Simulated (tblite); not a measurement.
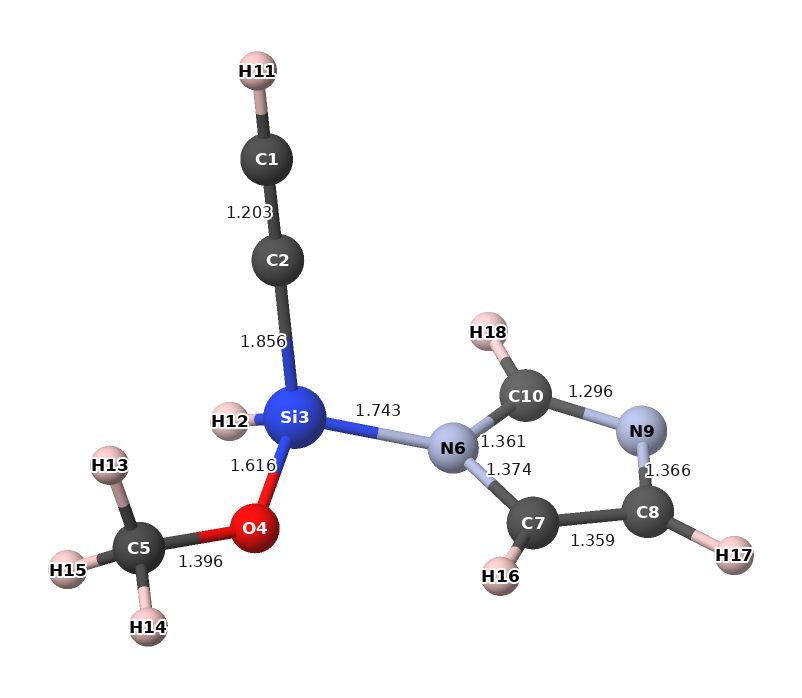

The numbers beside the sticks are distances in Å. Sticks don't show bond order. The geometry was computed by an optimisation with GFN2-xTB. A GFN2-xTB frequency run at this geometry shows a minimum.

> Which of the marked bonds are single, double, triple or aromatic?

C1–C2 triple; C2–Si3 single; Si3–O4 single; Si3–N6 single; O4–C5 single; N6–C7 aromatic; N6–C10 aromatic; C7–C8 aromatic; C8–N9 aromatic; N9–C10 aromatic.

> Give the structure as SMILES.

C#C[Si@H](OC)n1ccnc1

Timing: the GFN2-xTB harmonic vibrations run behind this (18 atoms in its input) took 1.2 s (wall time) on one thread of Intel Xeon at 2.7 GHz, with a peak memory of 0.18 GiB. The host was shared, so the time is rough.
